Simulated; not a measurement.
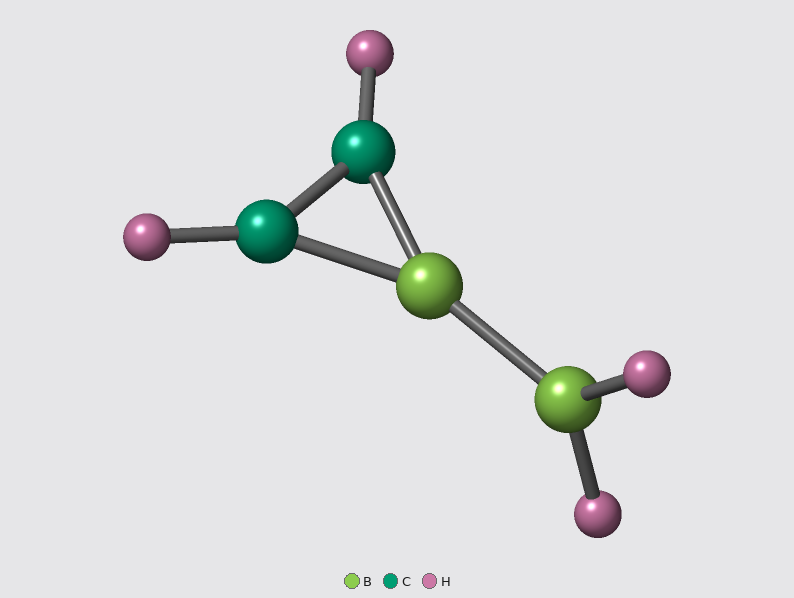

Figure made from data computed with an electronic-structure code.

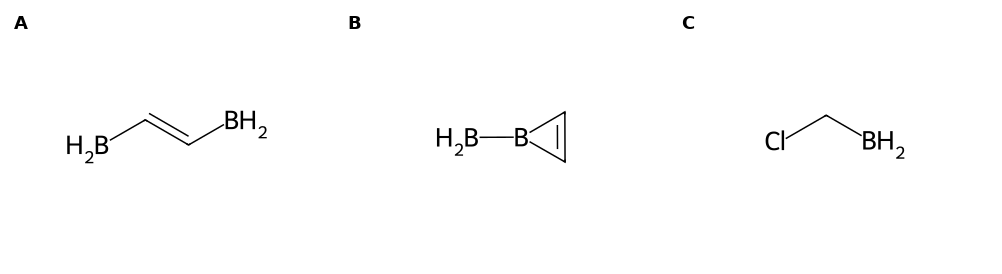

> Which structural formula matches the 3D model?

B, `BB1C=C1`.

Cost: 3 timed runs behind this (inputs of 7 to 10 atoms) took 4.8 to 61 s of wall time each, on 2 threads of Arm Neoverse V1 or Arm Neoverse V2. The hosts were shared, and the program was a development build.
